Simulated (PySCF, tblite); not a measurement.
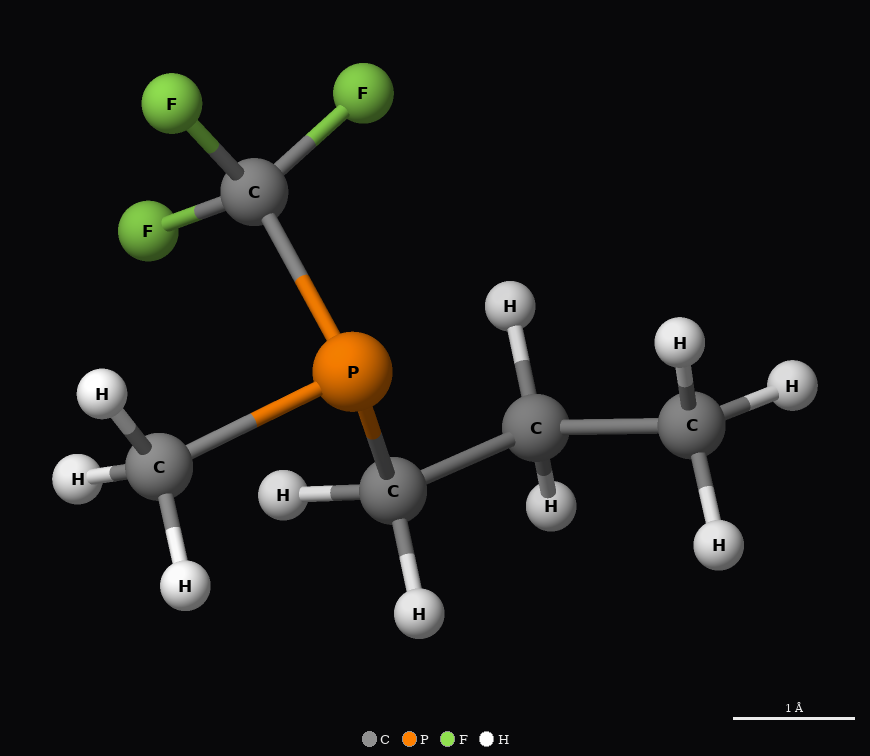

Rendered structure (ball-and-stick style). Every bond is drawn as one stick, whatever its order.

The geometry was computed by an optimisation with GFN2-xTB. A GFN2-xTB frequency run at this geometry shows a minimum.

Description:

It has 19 atoms: 5 carbon, 10 hydrogen, 3 fluorine and 1 phosphorus (C₅H₁₀F₃P). SMILES: `CCCP(C)C(F)(F)F`. It has no ring. Among its groups: C–F bond. This geometry has C1 symmetry. Coordination: 5 C tetrahedral; 1 P trigonal pyramidal.

More results for the same structure follow; atom numbers are the same in all pictures, views and colours differ.

## Dipole moment

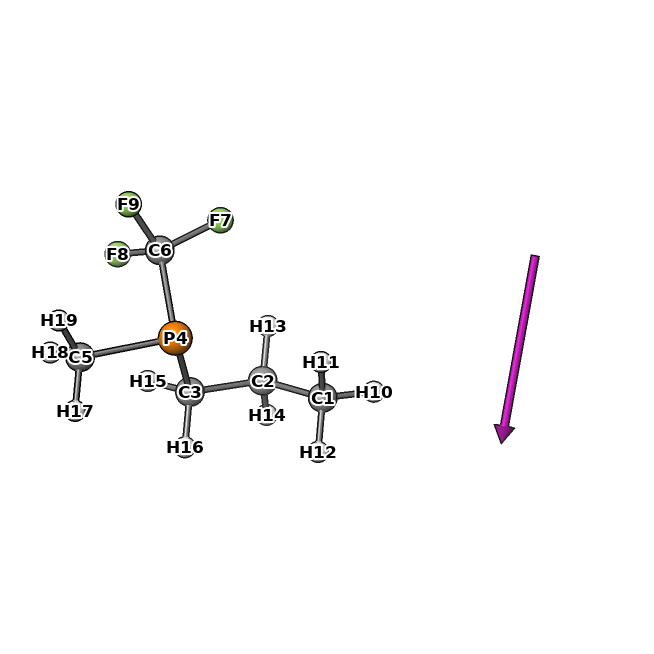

The arrow beside the molecule shows the direction of the dipole moment, from the negative to the positive end (its length means nothing). A GFN2-xTB frequency run at this geometry shows a minimum. Level of theory: PBE0/pcSseg-1, gas phase (PySCF 2.14.0).

Estimate the dipole moment.

2.50 D; it points from the side of F7, F9 to the side of H16 (the outermost atoms at the two ends).

## NMR shielding

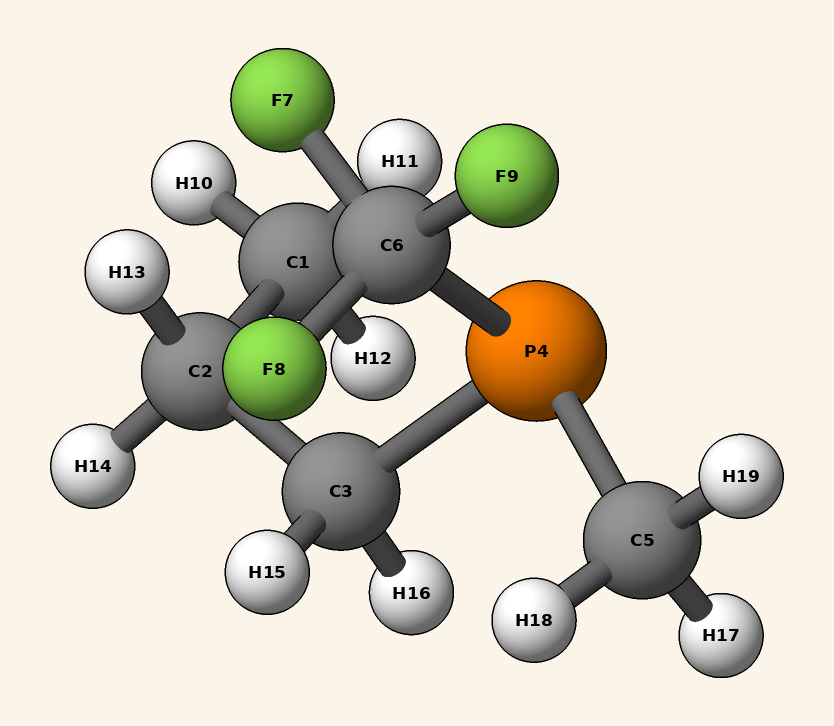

A GFN2-xTB frequency run at this geometry shows a minimum. Properties computed with GIAO PBE0/pcSseg-1 NMR shielding, non-relativistic, gas phase (PySCF 2.14.0). Principal shieldings σ11 ≤ σ22 ≤ σ33, span Ω = σ33 − σ11, skew κ = 3(σiso − σ22)/Ω.

Give the shielding tensors of the P atoms.

```csv
atom,σ11,σ22,σ33,σiso,Ω,κ
P4,267.7,346.5,466.7,360.3,199.0,0.21
```

Shieldings and span in ppm.

## Charges

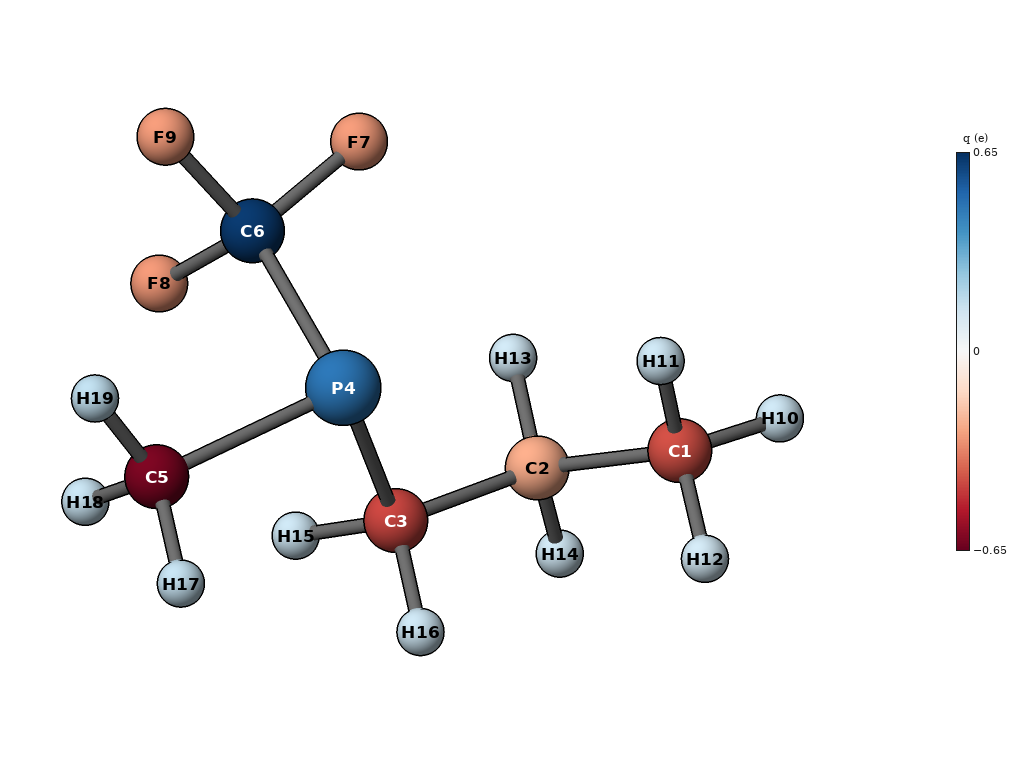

Atoms are coloured by their IAO charges. A GFN2-xTB frequency run at this geometry shows a minimum. Level of theory: PBE0/pcSseg-1, gas phase (PySCF 2.14.0).

Which atom carries the highest charge (most positive or least negative)?

C6 (0.62 e).

And the lowest?

C5 (−0.61 e).

Give the IAO charges atom by atom.

```json
{"atom": "C1", "value (e)": "−0.42"}
{"atom": "C2", "value (e)": "−0.25"}
{"atom": "C3", "value (e)": "−0.44"}
{"atom": "P4", "value (e)": "0.48"}
{"atom": "C5", "value (e)": "−0.61"}
{"atom": "C6", "value (e)": "0.62"}
{"atom": "F7", "value (e)": "−0.28"}
{"atom": "F8", "value (e)": "−0.29"}
{"atom": "F9", "value (e)": "−0.28"}
{"atom": "H10", "value (e)": "0.14"}
{"atom": "H11", "value (e)": "0.14"}
{"atom": "H12", "value (e)": "0.13"}
{"atom": "H13", "value (e)": "0.14"}
{"atom": "H14", "value (e)": "0.14"}
{"atom": "H15", "value (e)": "0.14"}
{"atom": "H16", "value (e)": "0.14"}
{"atom": "H17", "value (e)": "0.16"}
{"atom": "H18", "value (e)": "0.15"}
{"atom": "H19", "value (e)": "0.17"}
```

The geometry is semi-empirical. Around P such bond lengths and angles can be off by a tenth of an ångström or more and by several degrees, and values that hang on the shape move with them.

Wall times with 19 atoms in the input: PBE0/pcSseg-1 NMR shielding in PySCF, 34 s, on one thread of Arm Neoverse V1. The hosts were shared with other jobs, which can slow a run.
